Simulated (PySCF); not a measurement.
## NMR shielding calculation of GePH$_{6}$F

The run: NMR shielding calculation of GePH$_{6}$F, SMILES [F][GeH3].P. Method and program: GIAO PBE0/pcSseg-2 NMR shielding, non-relativistic, gas phase (PySCF 2.14.0).

The geometry comes from this level: PBE0-D3(BJ)/def2-SVPD. Figures and captions count atoms from 1; the log counts them from 0 in places.

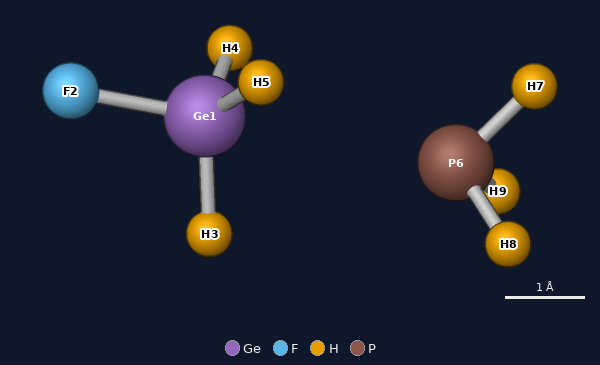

The input geometry (ball-and-stick view, seen at a tilt; atoms are numbered from 1 in the order of the input). Sticks mark near contacts. Bond lengths as drawn: F–Ge 1.77 Å, Ge–H 1.53 Å and H–P 1.42 to 1.43 Å.

Key numbers:

```tsv
quantity	value
outcome	converged
total energy	−2521.421663 hartree
HOMO	−8.39 eV
LUMO	−0.01 eV
dipole moment	4.09 D
isotropic shielding, Ge	1425.0 ppm
isotropic shielding, F	400.9 ppm
isotropic shielding, H	26.0 to 29.0 ppm
isotropic shielding, P	559.9 ppm
hardware	1 CPU thread, shared host
wall time	42 s
peak memory	0.92 GiB
```

Remarks:

Spin–orbit coupling is left out, which matters for the heavy atoms.

Input:
```
{"job": {"kind": "nmr", "xc": "PBE0", "basis": "pcSseg-2"}, "charge": 0, "multiplicity": 1, "parts": [{"atoms": "0-4", "charge": 0, "multiplicity": 1}, {"atoms": "5-8", "charge": 0, "multiplicity": 1}]}
Ge    -0.026681    -0.191522     0.000601
F      1.210417    -0.495652     1.235565
H     -1.343095    -0.151181     0.782830
H      0.373782     1.150562    -0.619013
H      0.092740    -1.382297    -0.955303
P     -2.338548     0.331500    -2.323983
H     -2.042270     0.231563    -3.714273
H     -3.483128    -0.514497    -2.391607
H     -3.083090     1.539578    -2.453929
```

The first line tells a small driver script what to run in PySCF; the rest is the geometry in Å.

Command:
```bash
OMP_NUM_THREADS=1 python <driver script> task.json out
```

Log:
```
coarse grid: 33960 points
cycle   1  E = -2521.3162589214  dE = -9.271e-01  |g| = 1.181e+00  |ddm| = 1.905e+00
cycle   2  E = -2521.0995846875  dE =  2.167e-01  |g| = 1.719e+00  |ddm| = 9.337e-01
cycle   3  E = -2521.4119106927  dE = -3.123e-01  |g| = 2.554e-01  |ddm| = 6.985e-01
cycle   4  E = -2521.4208221277  dE = -8.911e-03  |g| = 9.043e-02  |ddm| = 1.249e-01
cycle   5  E = -2521.4215356666  dE = -7.135e-04  |g| = 6.099e-03  |ddm| = 2.820e-02
cycle   6  E = -2521.4215388359  dE = -3.169e-06  |g| = 1.749e-03  |ddm| = 5.478e-03
final grid: 68800 points
cycle   7  E = -2521.4216623537  dE = -3.607e-07  |g| = 1.881e-03  |ddm| = 3.963e-03
cycle   8  E = -2521.4216622883  dE =  6.541e-08  |g| = 2.181e-03  |ddm| = 3.338e-03
cycle   9  E = -2521.4216631133  dE = -8.250e-07  |g| = 3.477e-04  |ddm| = 1.466e-03
cycle  10  E = -2521.4216631359  dE = -2.258e-08  |g| = 3.712e-05  |ddm| = 2.276e-04
cycle  11  E = -2521.4216631360  dE = -1.219e-10  |g| = 9.768e-06  |ddm| = 1.664e-05
converged SCF energy = -2521.4216631360

GIAO shielding tensors (ppm)
atom      isotropic    diamagn.    paramagn.     s11        s22        s33       span
  0 Ge    1424.972    2753.029   -1328.057   1332.637   1334.202   1608.076    275.439
  1 F      400.857     468.994     -68.137    399.051    399.792    403.726      4.675
  2 H       26.050      27.809      -1.759     19.044     23.934     35.170     16.126
  3 H       26.039      27.803      -1.763     19.040     23.896     35.182     16.142
  4 H       26.051      27.813      -1.762     19.008     24.010     35.133     16.125
  5 P      559.884     966.324    -406.441    529.260    575.104    575.286     46.027
  6 H       28.972      27.679       1.292     25.295     25.447     36.174     10.879
  7 H       28.976      27.646       1.331     25.374     25.422     36.133     10.759
  8 H       28.967      27.710       1.257     25.245     25.426     36.229     10.984

== part 1 alone, relaxed ==
coarse grid: 20136 points
cycle   1  E = -2178.2917017694  dE = -7.566e-01  |g| = 1.175e+00  |ddm| = 1.485e+00
cycle   2  E = -2178.0788228077  dE =  2.129e-01  |g| = 1.711e+00  |ddm| = 8.819e-01
cycle   3  E = -2178.3853143205  dE = -3.065e-01  |g| = 2.490e-01  |ddm| = 6.603e-01
cycle   4  E = -2178.3936692295  dE = -8.355e-03  |g| = 8.886e-02  |ddm| = 1.135e-01
cycle   5  E = -2178.3943523527  dE = -6.831e-04  |g| = 4.702e-03  |ddm| = 2.563e-02
cycle   6  E = -2178.3943536983  dE = -1.346e-06  |g| = 7.322e-04  |ddm| = 1.846e-03
final grid: 40760 points
cycle   7  E = -2178.3943440507  dE =  3.742e-08  |g| = 1.211e-03  |ddm| = 9.494e-04
cycle   8  E = -2178.3943436686  dE =  3.821e-07  |g| = 2.029e-03  |ddm| = 1.191e-03
cycle   9  E = -2178.3943442673  dE = -5.987e-07  |g| = 6.772e-05  |ddm| = 7.357e-04
cycle  10  E = -2178.3943442676  dE = -2.797e-10  |g| = 1.542e-05  |ddm| = 2.075e-05
converged SCF energy = -2178.3943442676

GIAO shielding tensors (ppm)
atom      isotropic    diamagn.    paramagn.     s11        s22        s33       span
  0 Ge    1367.370    2753.351   -1385.981   1246.381   1246.726   1609.005    362.625
  1 F      447.128     468.658     -21.530    404.372    468.395    468.618     64.246
  2 H       25.821      27.553      -1.732     19.949     21.798     35.716     15.767
  3 H       25.823      27.542      -1.719     19.943     21.805     35.720     15.776
  4 H       25.822      27.528      -1.706     19.947     21.801     35.717     15.771

== part 2 alone, relaxed ==
coarse grid: 3488 points
cycle   1  E = -343.0165722107  dE = -1.947e-01  |g| = 1.069e-01  |ddm| = 1.193e+00
cycle   2  E = -343.0181711074  dE = -1.599e-03  |g| = 5.586e-02  |ddm| = 1.831e-01
cycle   3  E = -343.0191744167  dE = -1.003e-03  |g| = 2.216e-02  |ddm| = 8.380e-02
cycle   4  E = -343.0192686292  dE = -9.421e-05  |g| = 1.563e-03  |ddm| = 1.892e-02
cycle   5  E = -343.0192691194  dE = -4.902e-07  |g| = 1.381e-04  |ddm| = 1.824e-03
final grid: 28048 points
cycle   6  E = -343.0233865208  dE = -1.164e-05  |g| = 1.946e-03  |ddm| = 1.302e-02
cycle   7  E = -343.0233868590  dE = -3.383e-07  |g| = 1.717e-03  |ddm| = 3.489e-03
cycle   8  E = -343.0233875229  dE = -6.639e-07  |g| = 7.393e-05  |ddm| = 1.576e-03
cycle   9  E = -343.0233875242  dE = -1.273e-09  |g| = 2.879e-05  |ddm| = 8.313e-05
cycle  10  E = -343.0233875244  dE = -2.003e-10  |g| = 2.917e-06  |ddm| = 1.955e-05
converged SCF energy = -343.0233875244

GIAO shielding tensors (ppm)
atom      isotropic    diamagn.    paramagn.     s11        s22        s33       span
  0 P      575.857     965.479    -389.622    534.390    596.589    596.592     62.202
  1 H       29.204      29.439      -0.235     25.198     26.174     36.241     11.043
  2 H       29.204      29.449      -0.245     25.198     26.174     36.241     11.043
  3 H       29.204      29.446      -0.242     25.198     26.174     36.241     11.043
```

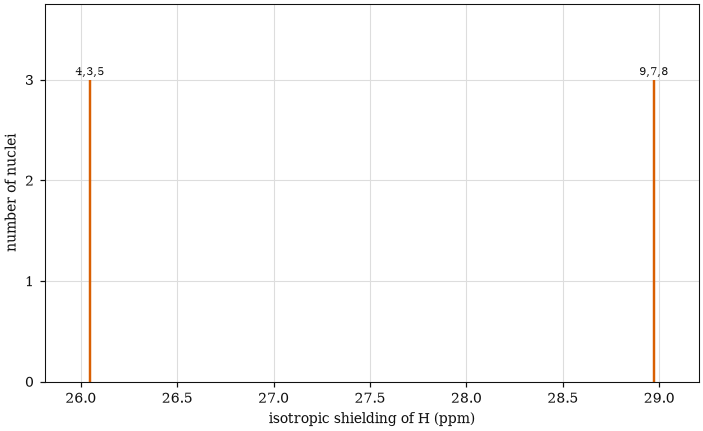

Isotropic shieldings of the hydrogen nuclei in this fixed geometry, labelled by atom number; shielding grows to the right, so chemical shift grows to the left. The least shielded is H4 (26.0 ppm), the most shielded H8 (29.0 ppm).

Hardware used: one thread of Intel Xeon 6975P-C. The machine was shared with other jobs.
